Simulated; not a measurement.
# Hf3Ge: a trial structure relaxed

Aim: relax a trial structure of Hf3Ge and see where it ends.

Computed with an electronic-structure code (DFT PBE, scalar-relativistic, plane waves, PAW, unless a step's input says otherwise).

### 1 The starting structure

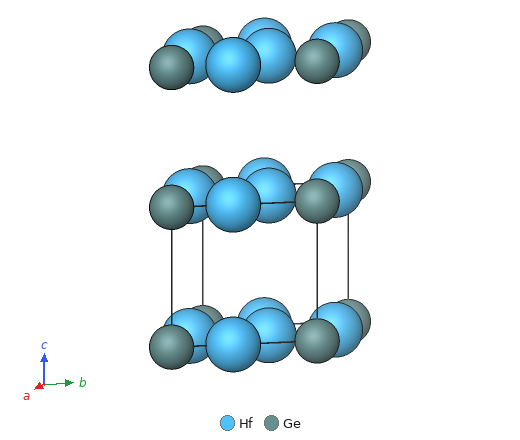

Start, viewed slightly off an axis; hafnium blue, germanium teal. 1×1×2 cells are drawn. Atoms on the faces are drawn again on the opposite ones.

As a file:

```xyz
4
Lattice="4.8027 0.0000 0.0000 -2.4014 4.1593 0.0000 0.0000 0.0000 4.4188" Properties=species:S:1:pos:R:3 pbc="T T T"
Hf    2.0315    0.0000    0.0000
Hf   -1.0158    1.7593    0.0000
Hf    1.3856    2.3999    0.0000
Ge    0.0000    0.0000    0.0000
```

A structure generator made this guess: random cell by space group and Wyckoff sites (P-62m, No. 189). Lengths come from tabulated atomic sizes and are only a guess.

### 2 Probe: one point on a coarse mesh

input.yaml reads:

```yaml
crystal:
  lattice:
    - [4.80271491, 0.0, 0.0]
    - [-2.40135745, 4.15927312, 0.0]
    - [0.0, 0.0, 4.4188029]
  atoms:
    - { symbol: Hf, position: [0.4229908, 0.0, 0.0] }
    - { symbol: Hf, position: [0.0, 0.4229908, 0.0] }
    - { symbol: Hf, position: [0.5770092, 0.5770092, 0.0] }
    - { symbol: Ge, position: [0.0, 0.0, 0.0] }
basis:
  ecutwfc: 420
kpoints:
  mp_grid: { grid: [6, 6, 4] }
hamiltonian:
  xc: pbe
scf:
  occupations: { method: gaussian, width: 0.1 }
  lower_state_search: "off"
output:
  forces: true
  stress: true
  eigenvalues: true
```

Started as:

```bash
$ dft run input.yaml --threads 1 --pin off --max-ram 2560MiB --backend cpu --events-out ev --progress --plain --runs-dir out
```

The log of the run, shortened:

```text
Warning: RAYON_NUM_THREADS=1 ignored (pool sized by the plan → 1); use --threads N
[...]
Pseudopotentials: kind: paw
Pseudopotential: Hf, paw, valence charge 26, recommended cutoff 420 eV (normal), Hf.paw
Pseudopotential: Ge, paw, valence charge 14, recommended cutoff 420 eV (normal), Ge.paw
Functional definition: PBE
[...]
Crystal: 4 atoms, lattice volume = 88.269 Å³
Basis set: ecut = 420 eV, 1707 PW (Γ), exchange–correlation on 72×72×60 points (8 copies of the dense FFT grid, shifted against one another)
Bands: 56, of which v1, the nominal top of the filled ones, is band 46 counted from 1 (45 counted from 0)
Symmetry: 12 space group operations
Space group: P-62m (ITA 189), of the structure as read, at distance tolerance 4.5e-5 Å
[...]
SCF converged after 8 iterations
Free energy (F): -51442.164300 eV
[...]
E sigma→0 (E₀):  -51442.155225 eV
Entropy (-TS):   -0.018150 eV (-4.537 meV/atom)
Fermi energy:    16.858989 eV
[...]
--- Forces (eV/Å), atoms counted from 1 ---
  atom   1  Hf    10.46182451    -0.00000001     0.00000000
  atom   2  Hf    -5.23091225     9.06020580     0.00000000
  atom   3  Hf    -5.23091226    -9.06020579     0.00000000
  atom   4  Ge     0.00000000     0.00000000     0.00000000
[...]
--- Stress (GPa, compression-positive) ---
      118.775929       0.000000       0.000000
       -0.000000     118.775929       0.000000
        0.000000       0.000000      -9.903032
  P = ⅓ Tr σ = 75.8829 GPa (758.829 kbar)
--- Band table (eV; the first three rows and the last of 21) ---
[...]
```

Wall time 12 s (1 thread of Intel Xeon at 2.70GHz, shared host); peak memory 0.4 GiB.

The probe gives pressure 75.9 GPa, largest force 10.46 eV/Å, gap on this mesh none (metal). A cheap, loose relaxation comes first.

(Part 1 of 4 ends here.)
